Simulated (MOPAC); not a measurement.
**C2H6Si (SMILES C=C[SiH3]) at PM6-D3**

What is the vertical ionisation energy of C2H6Si at PM6-D3? 

The results are computed with MOPAC 23.2.5.

3 further runs of the same task are left out: 3 set aside as unsound or not needed.

### Step 1. The system as given

C2H6Si has 9 atoms, charge 0, and is taken as a singlet. As SMILES, `C=C[SiH3]`. Geometry: optimised at PM6-D3.

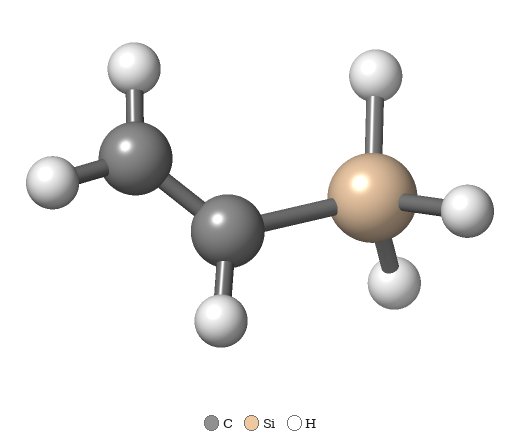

Viewed from a chosen angle; carbon grey, silicon light orange, hydrogen white.

### Step 2. The harmonic vibrations at PM6-D3

calc.mop reads:

```
PM6-D3 FORCE THERMO(200,600,200) AUX(PRECISION=6) T=10M THREADS=1
job C2H6Si

C     -0.723975 +1     0.892511 +1    -1.054040 +1
C     -0.070510 +1     0.685612 +1     0.086508 +1
Si     0.570482 +1    -0.941979 +1     0.701588 +1
H     -0.963599 +1     0.117340 +1    -1.774630 +1
H     -1.078791 +1     1.869989 +1    -1.365996 +1
H      0.128720 +1     1.537413 +1     0.759061 +1
H      2.036707 +1    -0.845503 +1     0.897080 +1
H      0.278488 +1    -2.037583 +1    -0.251100 +1
H     -0.060306 +1    -1.251718 +1     2.006757 +1
```

On the command line:

```sh
mopac calc.mop
```

calc.out, cut to the lines that bear on the results:

```text
MOPAC v23.2.5
PM6-D3 CALCULATION RESULTS
[...]
           Empirical Formula: C2 H6 Si  =     9 atoms
      MOLECULAR POINT GROUP   :   Cs
[...]
 DIPOLE           X         Y         Z       TOTAL
 POINT-CHG.     0.184     0.617    -0.001     0.644
 HYBRID        -0.760    -0.966     0.001     1.229
 SUM           -0.576    -0.349    -0.000     0.673
          GRADIENT NORM =   0.06418
[...]
          ZERO POINT ENERGY      39.559 KCAL/MOL
[...]
 FREQUENCY            63.16         Si3 -- H 9         +24.2% (532.8%)      0.1%
[...]
 FREQUENCY           239.53         C 1 -- C 2         +22.0% (269.3%)      0.0%
[...]
 FREQUENCY          2146.95         C 1 -- C 2         +47.3% ( 97.8%)     99.8%
[...]
 FREQUENCY          2697.77         C 2 -- H 6         +36.2% ( 61.8%)     99.4%
[...]
 FREQUENCY          2723.33         C 2 -- H 6         +59.1% ( 78.1%)     99.7%
[...]
 FREQUENCY          2778.13         C 1 -- H 4         +49.0% ( 70.8%)     93.3%
[...]
   TEMP. (K)   PARTITION FUNCTION   H.O.F.    ENTHALPY  HEAT CAPACITY ENTROPY
                                   KCAL/MOL   CAL/MOLE    CAL/K/MOL  CAL/K/MOL
 298.00  VIB.     0.7879D+01                  1442.4714    10.8805     8.9425
         ROT.     0.2941D+05                   888.2803     2.9808    23.4273
         INT.     0.2317D+06                  2330.7517    13.8613    32.3699
         TRA.     0.4288D+27                  1480.4672     4.9680    38.1000
         TOT.                       12.909    3811.2189    18.8293    70.4698
 200.00  VIB.     0.3653D+01                   599.4944     6.3766     5.5722
         ROT.     0.1617D+05                   596.1613     2.9808    22.2387
[...]
           FORCE CONSTANT IN CARTESIAN COORDINATES (Millidynes/A)
    ATOM   CHEMICAL       X               Y               Z
   NUMBER   SYMBOL  FORCE CONSTANT  FORCE CONSTANT  FORCE CONSTANT
      1       C       19.042577        6.250647        2.084276
      2       C       18.775020        5.836862        1.698442
      3      Si        4.786477        5.063454        4.384653
      4       H        1.964065        2.951756        0.351484
      5       H        1.865420        3.029380        0.343994
      6       H        1.585040        3.189148        0.348550
      7       H        1.078811        0.303336        1.789646
      8       H        0.935260        1.941773        0.290344
      9       H        1.078107        0.303301        1.790385
[...]
 * JOB ENDED NORMALLY *
[...]
```

Wall time 0.14 s (1 thread of Arm Neoverse V1, shared host).

### Step 3. The doublet cation: the energy at PM6-D3

input.mop reads:

```
PM6-D3 CHARGE=1 UHF DOUBLET DISP 1SCF AUX(PRECISION=6) T=10M THREADS=1
C2H6Si

C -0.723975 1 0.892511 1 -1.054040 1
C -0.070510 1 0.685612 1 0.086508 1
Si 0.570482 1 -0.941979 1 0.701588 1
H -0.963599 1 0.117340 1 -1.774630 1
H -1.078791 1 1.869989 1 -1.365996 1
H 0.128720 1 1.537413 1 0.759061 1
H 2.036707 1 -0.845503 1 0.897080 1
H 0.278488 1 -2.037583 1 -0.251100 1
H -0.060306 1 -1.251718 1 2.006757 1
```

On the command line:

```sh
mopac input.mop
```

input.out, cut to the lines that bear on the results:

```text
MOPAC v23.2.5
PM6-D3 CALCULATION RESULTS
[...]
           Empirical Formula: C2 H6 Si  =     9 atoms
      MOLECULAR POINT GROUP   :   Cs
[...]
     SCF FIELD WAS ACHIEVED
[...]
                              SUM =        246.27424 KCAL/MOL = FINAL HEAT OF FORMATION
          TOTAL ENERGY            =       -388.66495 EV
          ELECTRONIC ENERGY       =      -1193.22550 EV
          CORE-CORE REPULSION     =        804.56056 EV
          COSMO AREA              =        111.64 SQUARE ANGSTROMS
          COSMO VOLUME            =         99.58 CUBIC ANGSTROMS
          IONIZATION POTENTIAL    =         15.847888 EV
          ALPHA SOMO LUMO (EV)    =        -15.976 -6.837
          BETA  SOMO LUMO (EV)    =        -15.848 -9.716
          NO. OF ALPHA ELECTRONS  =          9
          NO. OF BETA  ELECTRONS  =          8
          MOLECULAR WEIGHT        =         58.1549         POINT GROUP:  Cs
[...]
              NET ATOMIC CHARGES AND DIPOLE CONTRIBUTIONS
  ATOM NO.   TYPE          CHARGE      No. of ELECS.   s-Pop       p-Pop       d-Pop
    1          C           0.100137        3.8999     1.16860     2.73126
    2          C          -0.222121        4.2221     1.21439     3.00773
    3         Si           0.496476        3.5035     1.18975     1.81940     0.49437
    4          H           0.191164        0.8088     0.80884
    5          H           0.186566        0.8134     0.81343
    6          H           0.215822        0.7842     0.78418
    7          H           0.024035        0.9760     0.97597
    8          H          -0.016940        1.0169     1.01694
    9          H           0.024861        0.9751     0.97514
 DIPOLE           X         Y         Z       TOTAL
 POINT-CHG.    -0.989     1.418    -1.319     2.175
 HYBRID        -0.485     1.290    -0.441     1.447
 SUM           -1.474     2.708    -1.761     3.550
[...]
                    (S**2)  =    0.755272
[...]
 * JOB ENDED NORMALLY *
[...]
```

It took 0.04 s on 1 thread of Arm Neoverse V1, shared host.

### Step 4. Outcome

At PM6-D3:

| quantity | value |
| --- | --- |
| run 2, PM6-D3: heat of formation | 12.9 kcal/mol |
| run 2, PM6-D3: lowest harmonic wavenumber | 63 cm⁻¹ |
| run 2, PM6-D3: highest harmonic wavenumber | 2778 cm⁻¹ |
| run 2, PM6-D3: zero-point energy | 165.5 kJ/mol |
| doublet cation: total energy | -14.28317 Eh |
| doublet cation: HOMO energy (over α and β) | -15.85 eV |
| doublet cation: LUMO energy (over α and β) | -9.72 eV |
| doublet cation: dispersion energy | -4.45 kJ/mol |
| doublet cation: heat of formation | 246.3 kcal/mol |
| doublet cation: ⟨S²⟩ | 0.755 |
| vertical ionisation energy (to the doublet cation) | 10.120 eV |

In words: Removing an electron at fixed nuclei costs 10.12 eV (976 kJ/mol). All 21 modes (run 2, PM6-D3) are real, so the shape is a minimum at this level.
